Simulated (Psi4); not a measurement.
**SnH4O2: frequency calculation (part 1 of 2)**

System: SnH4O2.
Method: PBE0/def2-TZVP, RKS, dispersion D4 (Psi4 1.11).

The run did not end well. The geometry was optimised with PBE0/def2-TZVP.

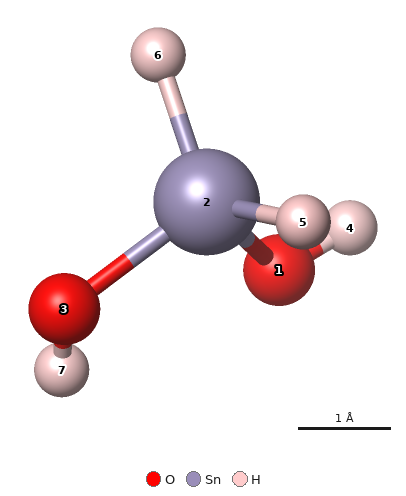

The input geometry (ball-and-stick view, seen at a tilt; atoms are numbered from 1 in the order of the input). Sticks mark near contacts.

The input (job.py):
```python
import psi4

psi4.set_memory('3300 MB')
psi4.set_num_threads(2)
psi4.set_output_file('output.dat', False)

with open('h4o2sn.xyz') as f:
    atoms = ''.join(f.readlines()[2:])
molecule = psi4.geometry('0 1\n' + atoms + 'symmetry c1')

psi4.set_options({
    'scf_type': 'df',
    'rotational_symmetry_number': 1,
})

e_tot, wfn = psi4.frequency("pbe0-d4/def2-TZVP", return_wfn=True)
print(f'pbe0-d4/def2-TZVP energy: {e_tot:.10f} Eh')
print('wavenumbers / cm^-1:', wfn.frequencies().np.round(1))
for k in ('ZPVE', 'ENTHALPY', 'GIBBS FREE ENERGY'):
    print(f'{k}: {psi4.variable(k):.8f} Eh')
```

File h4o2sn.xyz:
```
7
H4O2Sn
O     -1.126167    -0.789798    -0.676214
Sn     0.053123     0.511671     0.203510
O      1.635924    -0.591076     0.503181
H     -2.009769    -0.476814    -0.879552
H      0.443194     1.784825    -0.863222
H     -0.592246     0.993610     1.707620
H      1.508456    -1.478694     0.156990
```

Run as:
```bash
python job.py
```

What the program printed:
```
Psi4 1.11 release

         ----------------------------------------------------------
                                   FINDIF
         ----------------------------------------------------------

  Using finite-differences of gradients to determine vibrational frequencies and
  normal modes. Resulting frequencies are only valid at stationary points.
    Generating geometries for use with 3-point formula.
    Displacement size will be 5.00e-03.
    Number of atoms is 7.
    Number of irreps is 1.
    Number of SALCs is 18.
    Translations projected? 1. Rotations projected? 0.
    Index of SALCs per irrep:
      1 :  0  1  2  3  4  5  6  7  8  9  10  11  12  13  14  15  16  17
    Number of SALCs per irrep:
      Irrep 1: 18
    Number of geometries (including reference) is 37.
    Number of displacements per irrep:
      Irrep 1: 36
 37 displacements needed ...

  //>>>>>>>>>>>>>>>>>>>>>>>>>>>>>>>>>>>//
  //    FiniteDifference Computations  //
  //<<<<<<<<<<<<<<<<<<<<<<<<<<<<<<<<<<<//

    -----------------------------------------------------------------------
                               Psi4 1.11 release

    h
    h
    h

    -----------------------------------------------------------------------

gradient() will perform analytic gradient computation.

   => Loading Basis Set <=

    Name: DEF2-TZVP
    Role: ORBITAL
    Keyword: BASIS

    !!!  WARNING: ECP capability is in beta. Please check occupations closely.  !!!

   => PBE0-D4(BJ,EEQ)ATM: Empirical Dispersion <=

        a1 =       0.400856
        a2 =       5.029288
       alp =      16.000000
        s6 =       1.000000
        s8 =       1.200655
        s9 =       1.000000
        ga =       3.000000
        gc =       2.000000
        wf =       6.000000

         ---------------------------------------------------------
                                   SCF
                              RKS Reference
                        2 Threads,   3147 MiB Core
         ---------------------------------------------------------

  ==> Geometry <==

    Molecular point group: c1
    Full point group: C1

    Geometry (in Bohr), charge = 0, multiplicity = 1:

       Center              X                  Y                   Z               Mass
    ------------   -----------------  -----------------  -----------------  -----------------
         O           -2.296217130260    -1.978411047230    -1.541538274881    15.994914619570
         SN          -0.067682007769     0.481008923543     0.120899151111   119.902201630000
         O            2.923378393332    -1.602880892127     0.687195268853    15.994914619570
         H           -3.965982914167    -1.386957005580    -1.925791405779     1.007825032230
         H            0.669445351715     2.886921299075    -1.894932178151     1.007825032230
         H           -1.287252667629     1.391741642720     2.963255113674     1.007825032230
         H            2.682498783572    -3.280235816153     0.032989091755     1.007825032230

  Running in c1 symmetry.

  Rotational constants: A =      0.33320  B =      0.20121  C =      0.13379 [cm^-1]
  Rotational constants: A =   9988.97650  B =   6032.09786  C =   4011.02377 [MHz]
  Nuclear repulsion =  147.301430103766734

  Charge       = 0
  Multiplicity = 1
  Electrons    = 42
  Nalpha       = 21
  Nbeta        = 21

  ==> Algorithm <==

  SCF Algorithm Type is DF.
  DIIS enabled.
  MOM disabled.
  Fractional occupation disabled.
  Guess Type is SAD.
  Energy threshold   = 1.00e-08
  Density threshold  = 1.00e-08
  Integral threshold = 1.00e-12

  ==> Primary Basis <==

  Basis Set: DEF2-TZVP
    Blend: DEF2-TZVP
    Number of shells: 54
    Number of basis functions: 136
    Number of Cartesian functions: 155
    Spherical Harmonics?: true
    Max angular momentum: 3

  Core potential: DEF2-TZVP
    Number of shells: 4
    Number of ECP primitives: 18
    Number of ECP core electrons: 28
    Max angular momentum: 3

  ==> DFT Potential <==

   => LibXC <=

    Version 7.1.2

   => Composite Functional: PBE0-D4BJEEQATM <=

    PBE0-d4bjeeqatm Hyb-GGA Exchange-Correlation Functional

    Deriv               =              1
    GGA                 =           TRUE
    Meta                =          FALSE

    Exchange Hybrid     =           TRUE
    MP2 Hybrid          =          FALSE

   => Exchange Functionals <=

    0.7500   Perdew, Burke & Ernzerhof

   => Exact (HF) Exchange <=

    0.2500               HF

   => Correlation Functionals <=

    1.0000   Perdew, Burke & Ernzerhof

   => LibXC Density Thresholds  <==

    XC_HYB_GGA_XC_PBEH:  1.00E-15

   => Molecular Quadrature <=

    Radial Scheme          =       TREUTLER
    Pruning Scheme         =           NONE
    Nuclear Scheme         =       TREUTLER

    Blocking Scheme        =         OCTREE
    BS radius alpha        =              1
    Pruning alpha          =              1
    Radial Points          =             75
    Spherical Points       =            302
    Total Points           =         152910
    Total Blocks           =           1202
    Max Points             =            256
    Max Functions          =            134
    Weights Tolerance      =       1.00E-15

   => Loading Basis Set <=

    Name: (DEF2-TZVP AUX)
    Role: JKFIT
    Keyword: DF_BASIS_SCF

  ==> Integral Setup <==

  DFHelper Memory: AOs need 0.066 GiB; user supplied 1.864 GiB.
  SCF_SUBTYPE=INCORE selected. In-core MEM_DF algorithm will be used.
  Using in-core AOs.

  ==> MemDFJK: Density-Fitted J/K Matrices <==

    J tasked:                   Yes
    K tasked:                   Yes
    wK tasked:                   No
    Memory [MiB]:              1908
    Algorithm:                 Core
    Schwarz Cutoff:           1E-12
    Mask sparsity (%):       1.7517
    Fitting Condition:        1E-10

   => Auxiliary Basis Set <=

  Basis Set: (DEF2-TZVP AUX)
    Blend: DEF2-UNIVERSAL-JKFIT
    Number of shells: 120
    Number of basis functions: 444
    Number of Cartesian functions: 575
    Spherical Harmonics?: true
    Max angular momentum: 5

  Cached 100.0% of DFT collocation blocks in 0.441 [GiB].

  Minimum eigenvalue in the overlap matrix is 3.0559742464E-03.
  Reciprocal condition number of the overlap matrix is 5.7322062234E-04.
    Using symmetric orthogonalization.

  ==> Pre-Iterations <==

  SCF Guess: Superposition of Atomic Densities via on-the-fly atomic UHF (no occupation information).

 WARNING: Atomic UHF is not converging! Try casting from a smaller basis or call Rob at CCMST.
   -------------------------
    Irrep   Nso     Nmo
   -------------------------
     A        136     136
   -------------------------
    Total     136     136
   -------------------------

  ==> Iterations <==

                           Total Energy        Delta E     RMS |[F,P]|

   @DF-RKS iter SAD:  -365.25643670913098   -3.65256e+02   0.00000e+00
   @DF-RKS iter   1:  -366.59928326160315   -1.34285e+00   8.39604e-03 ADIIS/DIIS
   @DF-RKS iter   2:  -365.58068423543222    1.01860e+00   1.40542e-02 ADIIS/DIIS
   @DF-RKS iter   3:  -367.06154375255085   -1.48086e+00   1.73525e-03 ADIIS/DIIS
   @DF-RKS iter   4:  -367.08046399208223   -1.89202e-02   5.16262e-04 ADIIS/DIIS
   @DF-RKS iter   5:  -367.08174516491505   -1.28117e-03   1.76242e-04 ADIIS/DIIS
   @DF-RKS iter   6:  -367.08191902023191   -1.73855e-04   7.40612e-05 DIIS
   @DF-RKS iter   7:  -367.08195586670843   -3.68465e-05   1.29308e-05 DIIS
   @DF-RKS iter   8:  -367.08195686901547   -1.00231e-06   1.42525e-06 DIIS
   @DF-RKS iter   9:  -367.08195688589990   -1.68844e-08   2.60714e-07 DIIS
   @DF-RKS iter  10:  -367.08195688641155   -5.11648e-10   4.22629e-08 DIIS
   @DF-RKS iter  11:  -367.08195688643025   -1.87015e-11   7.15222e-09 DIIS
  Energy and wave function converged.

  ==> Post-Iterations <==

   Electrons on quadrature grid:
      Ntotal   =   41.9999965406 ; deviation = -3.459e-06

    Orbital Energies [Eh]
    ---------------------

    Doubly Occupied:

       1A    -19.196237     2A    -19.190792     3A     -5.161064
       4A     -3.495428     5A     -3.493629     6A     -3.492541
       7A     -1.086240     8A     -1.073214     9A     -1.060293
      10A     -1.057971    11A     -1.057057    12A     -0.989423
      13A     -0.964382    14A     -0.555360    15A     -0.486398
      16A     -0.441698    17A     -0.379374    18A     -0.349151
      19A     -0.345544    20A     -0.320316    21A     -0.303341

    Virtual:

      22A     -0.017929    23A     -0.010964    24A      0.022270
      25A      0.067657    26A      0.079932    27A      0.102571
      28A      0.107294    29A      0.135297    30A      0.160167
      31A      0.203054    32A      0.223710    33A      0.248817
      34A      0.295824    35A      0.304728    36A      0.340790
      37A      0.370102    38A      0.415984    39A      0.444294
      40A      0.450296    41A      0.516960    42A      0.527802
      43A      0.549862    44A      0.559152    45A      0.615974
      46A      0.648759    47A      0.664389    48A      0.680009
      49A      0.717285    50A      0.734786    51A      0.761923
      52A      0.775375    53A      0.814161    54A      0.865382
      55A      0.908313    56A      0.946147    57A      0.956263
      58A      1.019905    59A      1.075054    60A      1.114427
      61A      1.138013    62A      1.179262    63A      1.200531
      64A      1.286104    65A      1.343786    66A      1.490555
      67A      1.513207    68A      1.641981    69A      1.667011
      70A      1.684716    71A      1.699859    72A      1.718145
      73A      1.720184    74A      1.775202    75A      1.815902
      76A      1.825710    77A      2.001658    78A      2.102312
      79A      2.106470    80A      2.116729    81A      2.179961
      82A      2.213345    83A      2.253715    84A      2.288332
      85A      2.347405    86A      2.364519    87A      2.411307
      88A      2.415609    89A      2.435508    90A      2.450270
      91A      2.460941    92A      2.504128    93A      2.664791
      94A      2.694371    95A      2.701706    96A      2.703206
      97A      2.738475    98A      2.814521    99A      2.896960
     100A      2.921764   101A      3.120378   102A      3.301253
     103A      3.734293   104A      3.810468   105A      3.826341
     106A      5.132138   107A      5.157871   108A      5.162522
     109A      5.171431   110A      5.201970   111A      5.210206
     112A      5.222522   113A      5.238463   114A      5.422683
     115A      5.432243   116A      5.461314   117A      5.470810
     118A      6.208502   119A      6.211852   120A      6.351128
     121A      6.391405   122A      6.451999   123A      6.472441
     124A      6.477366   125A      6.526452   126A      6.758697
     127A      6.761652   128A      7.004666   129A      7.022444
     130A     36.511434   131A     36.929337   132A     37.004558
     133A     37.015510   134A     43.480178   135A     43.534756
     136A    113.668872

    Final Occupation by Irrep:
              A
    DOCC [    21 ]
    NA   [    21 ]
    NB   [    21 ]

  @DF-RKS Final Energy:  -367.08195688643025

   => Energetics <=

    Nuclear Repulsion Energy =            147.3014301037667337
    One-Electron Energy =                -880.0971437200767014
    Two-Electron Energy =                 393.5994869473858557
    DFT Exchange-Correlation Energy =     -27.8824785578817327
    Empirical Dispersion Energy =          -0.0032516596244438
    VV10 Nonlocal Energy =                  0.0000000000000000
    Total Energy =                       -367.0819568864302482

Computation Completed

Properties will be evaluated at   0.000000,   0.000000,   0.000000 [a0]

Properties computed using the SCF density matrix

 Multipole Moments:

 ------------------------------------------------------------------------------------
     Multipole            Electronic (a.u.)      Nuclear  (a.u.)        Total (a.u.)
 ------------------------------------------------------------------------------------

 L = 1.  Multiply by 2.5417464519 to convert [e a0] to [Debye]
 Dipole X            :         -2.3677893            1.6269945           -0.7407949
 Dipole Y            :         18.9919336          -18.4566691            0.5352645
 Dipole Z            :          4.8884253           -4.9994421           -0.1110168
 Magnitude           :                                                    0.9206573

 ------------------------------------------------------------------------------------

	total time  =         25 seconds =       0.42 minutes

         ------------------------------------------------------------
                                   SCF GRAD
         ------------------------------------------------------------

  ==> Geometry <==

    Molecular point group: c1
    Full point group: C1

    Geometry (in Bohr), charge = 0, multiplicity = 1:

       Center              X                  Y                   Z               Mass
    ------------   -----------------  -----------------  -----------------  -----------------
         O           -2.296217130260    -1.978411047230    -1.541538274881    15.994914619570
         SN          -0.067682007769     0.481008923543     0.120899151111   119.902201630000
         O            2.923378393332    -1.602880892127     0.687195268853    15.994914619570
         H           -3.965982914167    -1.386957005580    -1.925791405779     1.007825032230
         H            0.669445351715     2.886921299075    -1.894932178151     1.007825032230
         H           -1.287252667629     1.391741642720     2.963255113674     1.007825032230
         H            2.682498783572    -3.280235816153     0.032989091755     1.007825032230

  Nuclear repulsion =  147.301430103766734

  ==> Basis Set <==

  Basis Set: DEF2-TZVP
    Blend: DEF2-TZVP
    Number of shells: 54
    Number of basis functions: 136
    Number of Cartesian functions: 155
    Spherical Harmonics?: true
    Max angular momentum: 3

  Core potential: DEF2-TZVP
    Number of shells: 4
    Number of ECP primitives: 18
    Number of ECP core electrons: 28
    Max angular momentum: 3

  ==> DFJKGrad: Density-Fitted SCF Gradients <==

    Gradient:                    1
    J tasked:                  Yes
    K tasked:                  Yes
    wK tasked:                  No
    Integrals threads:           2
    Memory [MiB]:             2360
    Schwarz Cutoff:          1E-12
    Fitting Condition:       1E-10

   => Auxiliary Basis Set <=

  Basis Set: (DEF2-TZVP AUX)
    Blend: DEF2-UNIVERSAL-JKFIT
    Number of shells: 120
    Number of basis functions: 444
    Number of Cartesian functions: 575
    Spherical Harmonics?: true
    Max angular momentum: 5

   => Molecular Quadrature <=

    Radial Scheme          =       TREUTLER
    Pruning Scheme         =           NONE
    Nuclear Scheme         =       TREUTLER

    Blocking Scheme        =         OCTREE
    BS radius alpha        =              1
    Pruning alpha          =              1
    Radial Points          =             75
    Spherical Points       =            302
    Total Points           =         152910
    Total Blocks           =           1202
    Max Points             =            256
    Max Functions          =            134
    Weights Tolerance      =       1.00E-15

  -Total Gradient:
     Atom            X                  Y                   Z
    ------   -----------------  -----------------  -----------------
       1        0.000074886706    -0.000082309440     0.000088360560
       2        0.000052446840     0.000235166007     0.000072893838
       3        0.000048432303    -0.000102433054     0.000049891844
       4       -0.000072755355     0.000072204795    -0.000076290843
       5       -0.000096418832    -0.000033009987     0.000049021102
       6        0.000016048456     0.000002280840    -0.000095638938
       7        0.000017454740    -0.000094713042    -0.000068384799

[... cut ...]
    Max Points             =            256
    Max Functions          =            134
    Weights Tolerance      =       1.00E-15
```

The Psi4 run behind this (7 atoms in its input) was stopped at its time limit after 22 min of wall time on 2 threads of Intel Xeon at 2.5 GHz (Skylake/Cascade Lake). The host was shared with other jobs.
